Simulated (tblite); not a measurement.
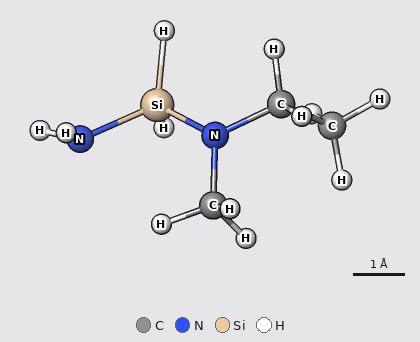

The input geometry (ball-and-stick view, seen at a tilt).

# Relaxed scan of C3H12N2Si

C3H12N2Si, computed with GFN2-xTB relaxed scan under a harmonic restraint, gas phase (tblite 0.8.0).

### Output
```
point  coordinate     E/eV
  0    -19.900     -548.46095
  1    -13.400     -548.44490
  2     -6.900     -548.42704
  3     -0.300     -548.41244
  4      6.400     -548.40286
  5     13.000     -548.39752
  6     19.400     -548.39305
  7     25.700     -548.38365
```

This output came from the following input.

### Input file
```
{"job": {"xc": "GFN2-xTB", "basis": "xTB", "coordinate": [["t", [17, 4, 16, 5], 0.3333333333333333], ["t", [4, 16, 17, 5], 0.3333333333333333], ["t", [16, 17, 4, 5], 0.3333333333333333]], "kind": "drive"}, "charge": 0, "multiplicity": 1}
C     -2.143432     0.570324     0.514662
C     -1.037444     0.918817    -0.482719
N      0.117112     0.058827    -0.409608
C     -0.083737    -1.238594    -1.006894
Si     1.298957     0.298285     0.815448
N      2.681484    -0.584045     0.277014
H     -2.965629     1.275833     0.423213
H     -2.527736    -0.430317     0.333077
H     -1.750519     0.613536     1.527405
H     -0.706645     1.942871    -0.294806
H     -1.441774     0.873883    -1.501757
H     -0.376424    -1.122245    -2.055408
H      0.844865    -1.799261    -0.958040
H     -0.861388    -1.819274    -0.498234
H      1.030910    -0.270707     2.145766
H      1.434545     1.758880     0.909729
H      3.464124    -0.635295     0.907090
H      3.013972    -0.405201    -0.657595
```

The first line tells a small driver script what to run in tblite; the rest is the geometry in Å.

Command:
```bash
OMP_NUM_THREADS=1 python <driver script> task.json out
```

### Key numbers

```json
{"quantity": "outcome", "value": "converged"}
{"quantity": "hardware", "value": "1 CPU thread, shared host"}
{"quantity": "wall time", "value": "1.3 s"}
{"quantity": "peak memory", "value": "0.19 GiB"}
```

Hardware: one thread of AMD EPYC 7R43. The machine was shared with other jobs.
